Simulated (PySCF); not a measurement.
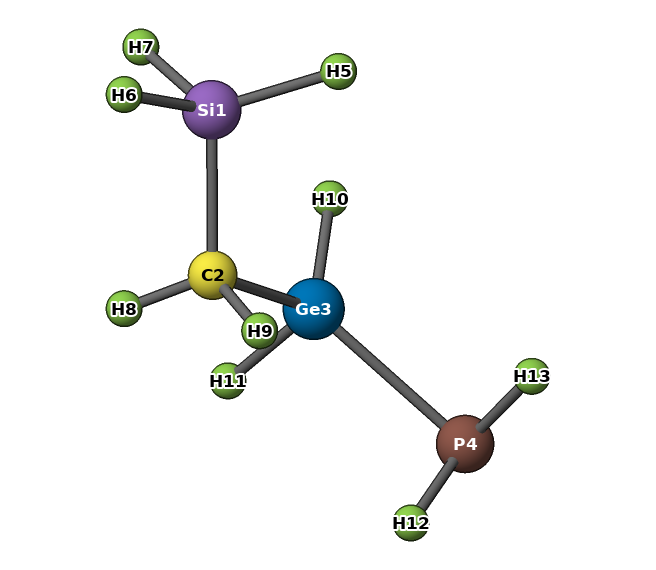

The questions are on isotropic NMR shieldings of the H atoms. Geometry: a frame of a GFN2-xTB molecular-dynamics simulation, not a minimum. Method: GIAO PBE0/pcSseg-1 NMR shielding, non-relativistic, gas phase (PySCF 2.14.0).

Question: Which H atom is the most shielded (lowest chemical shift)?

Answer: H8 (31.42 ppm).

Question: Which H atom is the least shielded (highest chemical shift)?

Answer: H11 (26.70 ppm).

Question: How wide is the range of H shifts?

Answer: 4.72 ppm.

Give the isotropic NMR shieldings of the H atoms atom by atom.

```
atom  σ (ppm)
  H5    26.88
  H6    26.91
  H7    26.88
  H8    31.42
  H9    30.30
 H10    27.79
 H11    26.70
 H12    28.99
 H13    29.27
```

The PBE0/pcSseg-1 NMR shielding run behind this (13 atoms in its input) took 38 s (wall time) on one thread (processor not recorded).
